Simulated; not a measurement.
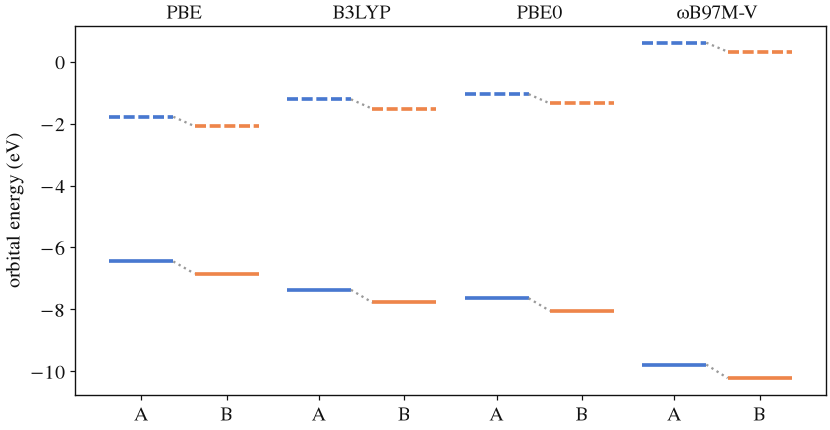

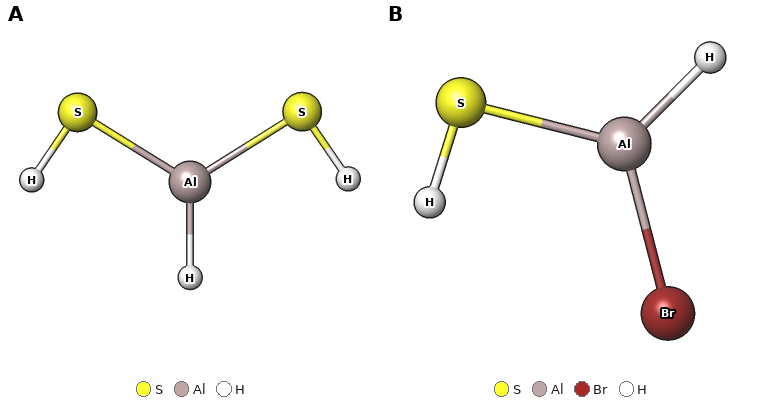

One change: A, AlH₃S₂ (SMILES [SH][AlH][SH]), becomes B, AlH₂SBr (SMILES [SH][AlH][Br]). SH on Al is replaced by Br. HOMO (solid) and LUMO (dashed) computed in def2-TZVPP at PBE0-D4/def2-TZVP geometries, both minima by their frequencies, gas phase. Empty levels above zero depend strongly on the basis.

What does the change do to HOMO and LUMO?

PBE: the HOMO falls by 0.40 eV, the LUMO falls by 0.31 eV, and the separation goes from 4.67 to 4.76 eV. B3LYP: the HOMO falls by 0.41 eV, the LUMO falls by 0.30 eV, and the separation goes from 6.15 to 6.26 eV. PBE0: the HOMO falls by 0.41 eV, the LUMO falls by 0.30 eV, and the separation goes from 6.59 to 6.70 eV. ωB97M-V: the HOMO falls by 0.44 eV, the LUMO falls by 0.29 eV, and the separation goes from 10.40 to 10.54 eV.

Do the functionals agree on the effect?

They agree on the direction for both levels; the HOMO shift lies between −0.44 and −0.40 eV and the LUMO shift between −0.31 and −0.29 eV, while the separations themselves differ by up to 5.8 eV between functionals.
